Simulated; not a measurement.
## Geometry relaxation, with input and output: CH3AlF2S

System: CH3AlF2S.
Method: MP2/6-31G, RHF.

The geometry comes from this level: PBE0-D4/def2-TZVP. Figures and captions count atoms from 1; the log counts them from 0 in places.

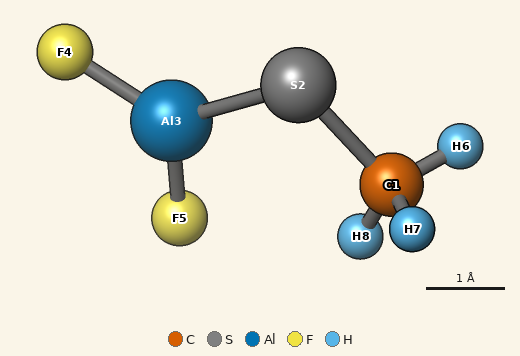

The input geometry (ball-and-stick view, seen at a tilt; atoms are numbered from 1 in the order of the input). Sticks mark near contacts. Bond lengths as drawn: Al–F 1.64 Å, Al–S 2.14 Å, C–H 1.09 Å and C–S 1.83 Å.

### Key numbers

- outcome: converged
- total energy: −878.406333 hartree
- SCF energy: −877.977635 hartree
- MP2 energy: −878.406333 hartree
- correlation energy: −0.428698 hartree
- basis functions: 59
- largest force: 0.004 eV/Å
- SCF solution under orbital rotations: stable
- HOMO of the SCF reference: −10.66 eV
- LUMO of the SCF reference: 1.39 eV
- hardware: 1 thread of Intel Xeon (Sapphire Rapids), 176 GiB of memory available, shared host
- wall time: 10 s
- peak memory: 0.16 GiB

### Input file
```yaml
crystal:
  periodic: [false, false, false]
  atoms:
    - symbol: C
      position_ang: [-0.685200, -0.191000, 1.173500]
    - symbol: S
      position_ang: [0.485100, -1.211200, 0.207700]
    - symbol: Al
      position_ang: [0.908100, 0.103300, -1.431700]
    - symbol: F
      position_ang: [1.930400, -0.347100, -2.628200]
    - symbol: F
      position_ang: [0.210100, 1.587700, -1.506300]
    - symbol: H
      position_ang: [-1.638200, -0.714900, 1.221000]
    - symbol: H
      position_ang: [-0.283000, -0.075000, 2.178400]
    - symbol: H
      position_ang: [-0.835000, 0.791100, 0.729900]
basis:
  gaussian:
    orbitals: 6-31G
    fitting:
      mean_field: def2-universal-jkfit
correlation:
  method: mp2
scf:
  lower_state_search: full
relax: {}
output:
  orbitals: {seedname: orbitals}
```

Launched with:
```bash
dft run in.yaml --threads 1 --pin off --max-ram 2610MiB --events-out events.jsonl --progress --plain --runs-dir runs
```

### Output
```
The last accepted step is kept in runs//last_step.txt (removed where the run ends without a failure and the disk answers)
Functional definition: HF
  name "HF"
  exchange = exact_x
  correlation = 0
these checks for a lower state are left out or cut short: cluster_reference
539 factors; integrals over basis functions are off by at most 4.2e-2 eV
mean field evaluation 1: about -23888.0730 eV, gradient 3.8e1 eV
mean field evaluation 2: about -23890.0550 eV, gradient 2.4e1 eV
mean field evaluation 4: about -23890.8785 eV, gradient 3.4e-1 eV
mean field -23890.87997765 eV, -877.9736453585 hartree, gradient 2.4e-6 eV, S^2 0.000000; 0 other end points of the search recorded, 0 dependent functions left out
13 core orbitals not correlated: weight in the atoms' cores, before any rotation towards them, 1.000 or more for the frozen orbitals, at most 0.000 for the correlated occupied ones
reference -23890.87997765 eV, -877.9736453585 hartree; 15, 15 occupied and 31, 31 virtual orbitals, 539 factors
second order -11.49674490 eV of doubles, -0.00000000 eV of singles
the calculation of the forces begins
mean field evaluation 8: about -23890.8800 eV, gradient 2.4e-6 eV
relax step   1: F+E_penalty+E_count = -23902.37672255 eV  Δ(F+E_penalty+E_count) = +0.000e0 eV  max|allowed force component| = 1.866e0 eV/Å  Δτ_max = 0.0000 Å  (37 SCF iters, accepted)
these checks for a lower state are left out or cut short: starts, cluster_reference, orbital_swaps, neighbouring_geometries, increment
539 factors; integrals over basis functions are off by at most 4.3e-2 eV
mean field -23891.00977369 eV, -877.9784152751 hartree, gradient 7.8e-6 eV, S^2 0.000000; 0 other end points of the search recorded, 0 dependent functions left out
13 core orbitals not correlated: weight in the atoms' cores, before any rotation towards them, 1.000 or more for the frozen orbitals, at most 0.000 for the correlated occupied ones
reference -23891.00977369 eV, -877.9784152751 hartree; 15, 15 occupied and 31, 31 virtual orbitals, 539 factors
second order -11.57556332 eV of doubles, -0.00000000 eV of singles
the calculation of the forces begins
relax step   2: F+E_penalty+E_count = -23902.58533701 eV  Δ(F+E_penalty+E_count) = -2.086e-1 eV  max|allowed force component| = 9.969e-1 eV/Å  Δτ_max = 0.1247 Å  (30 SCF iters, accepted)
these checks for a lower state are left out or cut short: starts, cluster_reference, orbital_swaps, neighbouring_geometries, increment
539 factors; integrals over basis functions are off by at most 4.4e-2 eV
mean field -23890.98984537 eV, -877.9776829229 hartree, gradient 4.1e-6 eV, S^2 0.000000; 0 other end points of the search recorded, 0 dependent functions left out
13 core orbitals not correlated: weight in the atoms' cores, before any rotation towards them, 1.000 or more for the frozen orbitals, at most 0.000 for the correlated occupied ones
reference -23890.98984537 eV, -877.9776829229 hartree; 15, 15 occupied and 31, 31 virtual orbitals, 539 factors
second order -11.65583286 eV of doubles, -0.00000000 eV of singles
the calculation of the forces begins
mean field evaluation 16: about -23890.9898 eV, gradient 4.1e-6 eV
relax step   3: F+E_penalty+E_count = -23902.64567824 eV  Δ(F+E_penalty+E_count) = -6.034e-2 eV  max|allowed force component| = 2.620e-1 eV/Å  Δτ_max = 0.0540 Å  (31 SCF iters, accepted)
these checks for a lower state are left out or cut short: starts, cluster_reference, orbital_swaps, neighbouring_geometries, increment
539 factors; integrals over basis functions are off by at most 4.4e-2 eV
mean field -23890.99148293 eV, -877.9777431018 hartree, gradient 7.2e-7 eV, S^2 0.000000; 0 other end points of the search recorded, 0 dependent functions left out
13 core orbitals not correlated: weight in the atoms' cores, before any rotation towards them, 1.000 or more for the frozen orbitals, at most 0.000 for the correlated occupied ones
reference -23890.99148293 eV, -877.9777431018 hartree; 15, 15 occupied and 31, 31 virtual orbitals, 539 factors
second order -11.65394984 eV of doubles, -0.00000000 eV of singles
the calculation of the forces begins
relax step   4: F+E_penalty+E_count = -23902.64543276 eV  Δ(F+E_penalty+E_count) = +2.455e-4 eV  max|allowed force component| = 4.982e-1 eV/Å  Δτ_max = 0.0151 Å  (31 SCF iters, rejected (line search))
these checks for a lower state are left out or cut short: starts, cluster_reference, orbital_swaps, neighbouring_geometries, increment
539 factors; integrals over basis functions are off by at most 4.3e-2 eV
mean field -23890.98948228 eV, -877.9776695794 hartree, gradient 2.0e-6 eV, S^2 0.000000; 0 other end points of the search recorded, 0 dependent functions left out
13 core orbitals not correlated: weight in the atoms' cores, before any rotation towards them, 1.000 or more for the frozen orbitals, at most 0.000 for the correlated occupied ones
reference -23890.98948228 eV, -877.9776695794 hartree; 15, 15 occupied and 31, 31 virtual orbitals, 539 factors
second order -11.66095679 eV of doubles, -0.00000000 eV of singles
the calculation of the forces begins
relax step   5: F+E_penalty+E_count = -23902.65043907 eV  Δ(F+E_penalty+E_count) = -4.761e-3 eV  max|allowed force component| = 1.170e-1 eV/Å  Δτ_max = 0.0073 Å  (29 SCF iters, accepted)
these checks for a lower state are left out or cut short: starts, cluster_reference, orbital_swaps, neighbouring_geometries, increment
539 factors; integrals over basis functions are off by at most 4.3e-2 eV
mean field -23890.98390517 eV, -877.9774646247 hartree, gradient 3.0e-6 eV, S^2 0.000000; 0 other end points of the search recorded, 0 dependent functions left out
13 core orbitals not correlated: weight in the atoms' cores, before any rotation towards them, 1.000 or more for the frozen orbitals, at most 0.000 for the correlated occupied ones
reference -23890.98390517 eV, -877.9774646247 hartree; 15, 15 occupied and 31, 31 virtual orbitals, 539 factors
second order -11.66881349 eV of doubles, -0.00000000 eV of singles
the calculation of the forces begins
relax step   6: F+E_penalty+E_count = -23902.65271866 eV  Δ(F+E_penalty+E_count) = -2.280e-3 eV  max|allowed force component| = 9.313e-2 eV/Å  Δτ_max = 0.0694 Å  (31 SCF iters, accepted)
these checks for a lower state are left out or cut short: starts, cluster_reference, orbital_swaps, neighbouring_geometries, increment
539 factors; integrals over basis functions are off by at most 4.3e-2 eV
mean field -23890.98852239 eV, -877.9776343042 hartree, gradient 9.4e-7 eV, S^2 0.000000; 0 other end points of the search recorded, 0 dependent functions left out
13 core orbitals not correlated: weight in the atoms' cores, before any rotation towards them, 1.000 or more for the frozen orbitals, at most 0.000 for the correlated occupied ones
reference -23890.98852239 eV, -877.9776343042 hartree; 15, 15 occupied and 31, 31 virtual orbitals, 539 factors
second order -11.66537408 eV of doubles, -0.00000000 eV of singles
the calculation of the forces begins
mean field evaluation 32: about -23890.9885 eV, gradient 9.4e-7 eV
relax step   7: F+E_penalty+E_count = -23902.65389647 eV  Δ(F+E_penalty+E_count) = -1.178e-3 eV  max|allowed force component| = 1.553e-2 eV/Å  Δτ_max = 0.0174 Å  (30 SCF iters, accepted)
these checks for a lower state are left out or cut short: starts, cluster_reference, orbital_swaps, neighbouring_geometries, increment
539 factors; integrals over basis functions are off by at most 4.3e-2 eV
mean field -23890.98853830 eV, -877.9776348890 hartree, gradient 1.4e-6 eV, S^2 0.000000; 0 other end points of the search recorded, 0 dependent functions left out
13 core orbitals not correlated: weight in the atoms' cores, before any rotation towards them, 1.000 or more for the frozen orbitals, at most 0.000 for the correlated occupied ones
reference -23890.98853830 eV, -877.9776348890 hartree; 15, 15 occupied and 31, 31 virtual orbitals, 539 factors
second order -11.66545736 eV of doubles, -0.00000000 eV of singles
the calculation of the forces begins
relax step   8: F+E_penalty+E_count = -23902.65399567 eV  Δ(F+E_penalty+E_count) = -9.920e-5 eV  max|allowed force component| = 3.452e-3 eV/Å  Δτ_max = 0.0089 Å  (29 SCF iters, accepted)
```

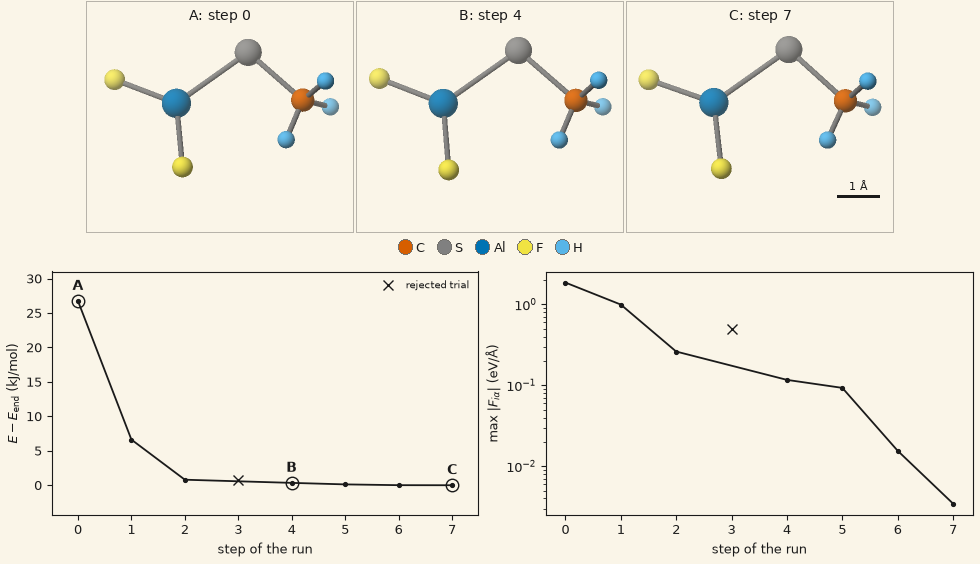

Frames of the relaxation (ball-and-stick view, seen at a tilt) above the curves, on which the letters mark them (the first geometry is step 0 here and step 1 in the log).

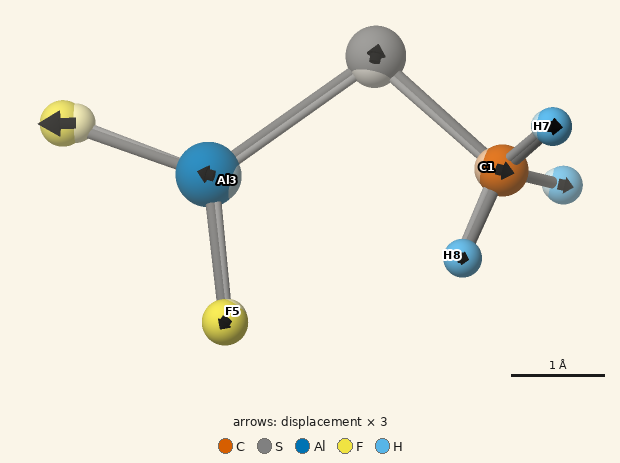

Start (faint) and end (solid) with the displacements as black arrows, magnified 3 times (ball-and-stick view, seen at a tilt). The two geometries are laid on each other by the best rigid fit. The largest move after the best rigid fit is that of F4, 0.14 Å. By element the largest moves are F 0.14 Å, S 0.07 Å, C 0.07 Å, Al 0.07 Å, H 0.06 Å. Among the contacts that change: C1–S2 1.828 → 1.928 Å, S2–Al3 2.143 → 2.235 Å, Al3–F5 1.642 → 1.707 Å, Al3–F4 1.637 → 1.701 Å. The energy falls by 26.8 kJ/mol in 7 geometry steps. The largest force component goes from 1.9 to 0.0035 eV/Å. The line search rejected the trial step at point 3 (counted from 0) and went back. (Atoms are counted from 1 in the order of the input.)

```
these checks for a lower state are left out or cut short: cluster_reference
539 factors; integrals over basis functions are off by at most 4.3e-2 eV
mean field -23890.98853830 eV, -877.9776348890 hartree, gradient 1.4e-6 eV, S^2 0.000000; 1 other end points of the search recorded, 0 dependent functions left out
13 core orbitals not correlated: weight in the atoms' cores, before any rotation towards them, 1.000 or more for the frozen orbitals, at most 0.000 for the correlated occupied ones
reference -23890.98853830 eV, -877.9776348890 hartree; 15, 15 occupied and 31, 31 virtual orbitals, 539 factors
second order -11.66545736 eV of doubles, -0.00000000 eV of singles
the calculation of the forces begins
Total energy: -23902.65399567 eV, -878.4063325400 hartree
Atom 0 at    -0.726728    -0.179777     1.227469 Å, force     0.003452    -0.000595     0.001598 eV/Å
Atom 1 at     0.504122    -1.277595     0.228720 Å, force    -0.000656     0.000271     0.000013 eV/Å
Atom 2 at     0.947405     0.089862    -1.482399 Å, force    -0.000040    -0.000637     0.001320 eV/Å
Atom 3 at     2.004752    -0.333301    -2.745444 Å, force    -0.000155     0.000024    -0.001775 eV/Å
Atom 4 at     0.207130     1.626558    -1.536188 Å, force     0.000462     0.000154     0.000169 eV/Å
Atom 5 at    -1.678368    -0.712728     1.262659 Å, force     0.000120    -0.000484    -0.001117 eV/Å
Atom 6 at    -0.310236    -0.069335     2.230087 Å, force    -0.001897     0.000478     0.000329 eV/Å
Atom 7 at    -0.855776     0.799216     0.759397 Å, force    -0.001286     0.000788    -0.000537 eV/Å
Dipole moment:    -0.313401     0.062981     0.416009 e Å
Checks for a lower state left out: cluster_reference
```

### Trajectory as extended XYZ (Å, eV, eV/Å), 8 frames, from step=1 to step=8
```
8
Properties=species:S:1:pos:R:3:forces:R:3 step=1 energy=-23902.37672
C    -0.6852   -0.1910    1.1735   -0.9535   0.7161   0.8785
S     0.4851   -1.2112    0.2077    0.8358  -1.7822   0.1200
Al    0.9081    0.1033   -1.4317   -0.0377  -0.4995   0.4262
F     1.9304   -0.3471   -2.6282    1.3253  -0.5623  -1.5667
F     0.2101    1.5877   -1.5063   -0.8950   1.8658  -0.0652
H    -1.6382   -0.7149    1.2210   -0.1489  -0.0005   0.0552
H    -0.2830   -0.0750    2.1784   -0.0230   0.0585   0.1427
H    -0.8350    0.7911    0.7299   -0.1030   0.2040   0.0093
8
Properties=species:S:1:pos:R:3:forces:R:3 step=2 energy=-23902.58534
C    -0.7217   -0.2004    1.2354   -0.5677   0.5578   0.4133
S     0.4834   -1.2026    0.2029    0.3913  -0.6075  -0.1187
Al    0.9598    0.1121   -1.5199   -0.2716  -0.4528   0.7596
F     2.0042   -0.3577   -2.7281    0.6869  -0.3272  -0.7883
F     0.2586    1.6247   -1.6047   -0.4485   0.9969  -0.0836
H    -1.6718   -0.7346    1.2887    0.0045  -0.1206  -0.0814
H    -0.3162   -0.0959    2.2431    0.1352  -0.0627   0.0068
H    -0.9040    0.7974    0.8270    0.0700   0.0161  -0.1077
8
Properties=species:S:1:pos:R:3:forces:R:3 step=3 energy=-23902.64568
C    -0.7243   -0.1932    1.2357   -0.2620   0.2482   0.1936
S     0.5011   -1.2478    0.2265    0.1983  -0.0331  -0.2380
Al    0.9534    0.1229   -1.4936   -0.0834  -0.2389   0.1967
F     2.0011   -0.3708   -2.7317    0.1065   0.0076  -0.1282
F     0.2259    1.6565   -1.6022   -0.0410   0.1094   0.0181
H    -1.6766   -0.7296    1.2657    0.0517   0.0182  -0.0122
H    -0.3153   -0.0967    2.2448   -0.0087  -0.0052  -0.0451
H    -0.8729    0.8017    0.7991    0.0386  -0.1062   0.0150
8
Properties=species:S:1:pos:R:3:forces:R:3 step=4 energy=-23902.64543 accepted=F
C    -0.7249   -0.1867    1.2345   -0.2155  -0.2311   0.4982
S     0.5122   -1.2395    0.2325    0.1646  -0.0331  -0.1901
Al    0.9516    0.1190   -1.4945   -0.0608  -0.1544   0.1204
F     1.9974   -0.3723   -2.7367    0.0854   0.0051  -0.1009
F     0.2250    1.6545   -1.6080   -0.0309   0.0672   0.0262
H    -1.6776   -0.7279    1.2513    0.1161   0.0740  -0.0164
H    -0.3238   -0.1064    2.2525   -0.0630   0.0056  -0.1744
H    -0.8677    0.8022    0.8126    0.0042   0.2667  -0.1629
8
Properties=species:S:1:pos:R:3:forces:R:3 step=5 energy=-23902.65044
C    -0.7279   -0.1896    1.2385   -0.1170   0.0873   0.1048
S     0.5059   -1.2488    0.2240    0.0810  -0.0168  -0.0903
Al    0.9500    0.1165   -1.4939   -0.0290  -0.0911   0.0471
F     2.0046   -0.3687   -2.7354    0.0248   0.0338  -0.0403
F     0.2252    1.6568   -1.5982    0.0028  -0.0054   0.0237
H    -1.6774   -0.7287    1.2649    0.0218   0.0045  -0.0099
H    -0.3165   -0.0959    2.2458   -0.0010  -0.0011  -0.0215
H    -0.8716    0.8012    0.7985    0.0165  -0.0112  -0.0137
8
Properties=species:S:1:pos:R:3:forces:R:3 step=6 energy=-23902.65272
C    -0.7255   -0.1807    1.2276   -0.0468   0.0558   0.0159
S     0.5004   -1.2767    0.2267    0.0098  -0.0168  -0.0374
Al    0.9335    0.0845   -1.4929    0.0931   0.0308   0.0059
F     2.0171   -0.3325   -2.7393   -0.0740   0.0153   0.0339
F     0.2096    1.6307   -1.5358   -0.0031  -0.0430  -0.0214
H    -1.6772   -0.7137    1.2670    0.0051   0.0040   0.0011
H    -0.3065   -0.0690    2.2293   -0.0001  -0.0043  -0.0073
H    -0.8591    0.8003    0.7618    0.0159  -0.0419   0.0093
8
Properties=species:S:1:pos:R:3:forces:R:3 step=7 energy=-23902.65390
C    -0.7267   -0.1803    1.2285    0.0115   0.0094  -0.0074
S     0.4978   -1.2804    0.2247    0.0020  -0.0115   0.0056
Al    0.9466    0.0897   -1.4827    0.0008   0.0014  -0.0080
F     2.0114   -0.3291   -2.7413   -0.0025  -0.0021   0.0025
F     0.2024    1.6244   -1.5410    0.0010  -0.0004   0.0054
H    -1.6804   -0.7094    1.2675    0.0035  -0.0015  -0.0071
H    -0.3066   -0.0704    2.2297   -0.0007   0.0003  -0.0019
H    -0.8522    0.7984    0.7588   -0.0155   0.0045   0.0109
8
Properties=species:S:1:pos:R:3:forces:R:3 step=8 energy=-23902.65400
C    -0.7267   -0.1798    1.2275    0.0035  -0.0006   0.0016
S     0.5041   -1.2776    0.2287   -0.0007   0.0003   0.0000
Al    0.9474    0.0899   -1.4824    0.0000  -0.0006   0.0013
F     2.0048   -0.3333   -2.7454   -0.0002   0.0000  -0.0018
F     0.2071    1.6266   -1.5362    0.0005   0.0002   0.0002
H    -1.6784   -0.7127    1.2627    0.0001  -0.0005  -0.0011
H    -0.3102   -0.0693    2.2301   -0.0019   0.0005   0.0003
H    -0.8558    0.7992    0.7594   -0.0013   0.0008  -0.0005
```

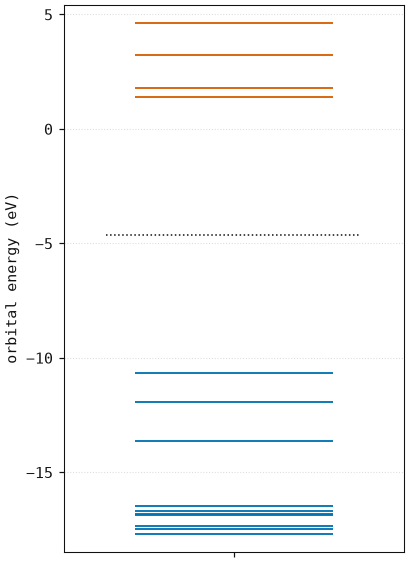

Orbital energies near the frontier (SCF reference); the dotted line parts filled from empty levels, and levels within 0.02 eV of each other stand side by side. Highest filled −10.66 eV, lowest empty 1.39 eV, 12.05 eV apart.
